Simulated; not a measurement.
# Run report: Si⁴⁺, atomic calculation

- system: the silicon ion Si⁴⁺ in the configuration [Ne].
- method: scalar-relativistic Kohn-Sham, LDA (Slater exchange, Perdew-Wang correlation), spin-unpolarised, spherical densities, finite nucleus (the in-house radial solver)

### The input
```
Z 14
configuration [Ne] 3s0 3p0 3d0
relativity scalar-relativistic
functional lda,pw
spin unpolarised
nucleus finite rms 3.1224 fm
c 137.035999084
```

Energies in input and log are in hartree, lengths in bohr (the nuclear radius in fm).

Hardware: 1 CPU thread, shared host.

The run was one of a batch that the task file lists, launched with:
```bash
python <driver script> task.json out
```

### Output
```
1s      1   2.0000         -67.38114542
2s      1   2.0000          -7.04175762
2p      1   6.0000          -5.46034782
3s      1   0.0000          -1.82451819
3p      1   0.0000          -1.48074514
3d      1   0.0000          -1.04221630
Etot -285.030241988183
Ekin 285.54642903692934
Encl -661.5171153026388
Eh 109.35662320092493
Exc -18.416178923398444
err 9.909365881701737e-10
it 14
```

### Orbitals

| orbital | occupation | energy (eV) | ⟨r⟩ (bohr) | outer maximum (bohr) |
| --- | --- | --- | --- | --- |
| 1s | 2 | −1833.5 | 0.1116 | 0.0728 |
| 2s | 2 | −191.616 | 0.5663 | 0.455 |
| 2p | 6 | −148.584 | 0.5314 | 0.385 |
| 3s | 0 | −49.648 | 1.730 | 1.54 |
| 3p | 0 | −40.293 | 1.879 | 1.66 |
| 3d | 0 | −28.360 | 2.117 | 1.76 |

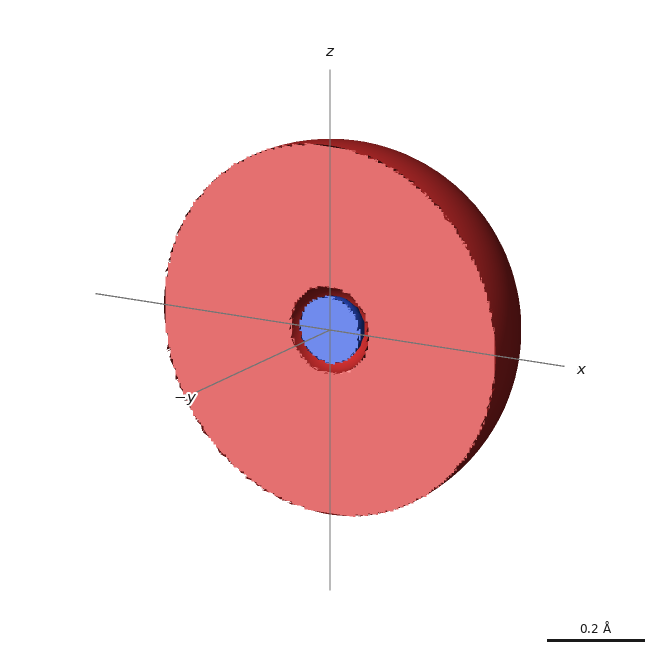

**Figure 1.** The 2s orbital. The surface of constant |ψ| that holds about 80 % of the electron is drawn, red where ψ is positive and blue where it is negative, with the half in front of the xz plane cut away and the cut face painted. The radial function comes from the spherical calculation and is multiplied by a real spherical harmonic; the overall sign is chosen so that the largest lobe of P(r) is positive; at the scalar-relativistic level it is the large component. It has no angular node and 1 radial node, at r = 0.153 bohr. The outermost maximum of P² lies at 0.455 bohr, ⟨r⟩ = 0.566 bohr, 90 % of the charge lies within 0.891 bohr, and the eigenvalue is −191.6 eV, with 2 electrons in the shell.

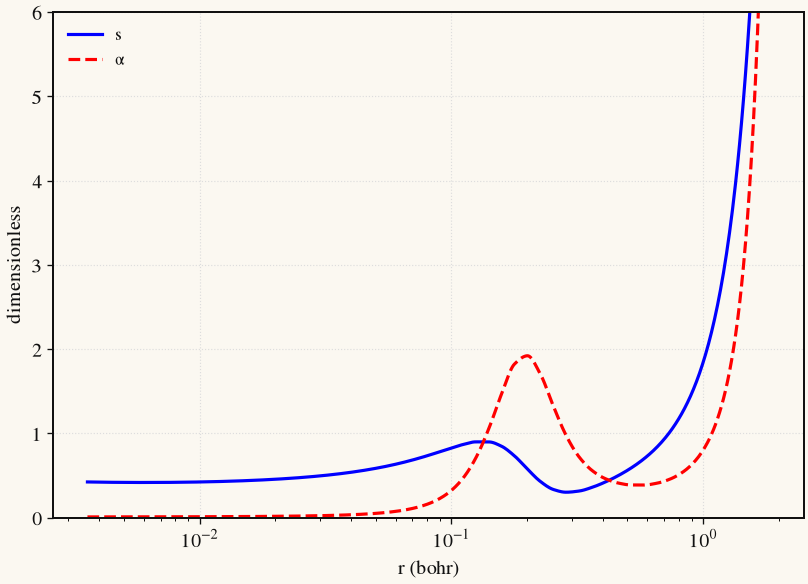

**Figure 2.** The reduced density gradient s and the kinetic indicator α = (τ − τW)/τunif, the ingredients of GGAs and meta-GGAs. s starts near 0.42 at the inner end, has a maximum between the shells at r = 0.13 bohr (0.90), and grows in the tail, to 11.7 at 1.8 bohr (off the top of the plot). α peaks at r = 0.20 bohr (1.9), where shells overlap, and is small where one s orbital dominates. In the tail α rises again, to 11.0 at the end, as it does where the highest occupied level has l > 0.

### Results in brief

| quantity | value |
| --- | --- |
| outcome | converged |
| total energy | −285.030242 hartree |
| kinetic energy | 285.546429 hartree |
| electron–nucleus energy | −661.517115 hartree |
| Hartree energy | 109.356623 hartree |
| exchange–correlation energy | −18.416179 hartree |
| radius at density 0.001 e/bohr³ | 1.79 bohr |
| SCF iterations | 14 |
| wall time | 1 s |
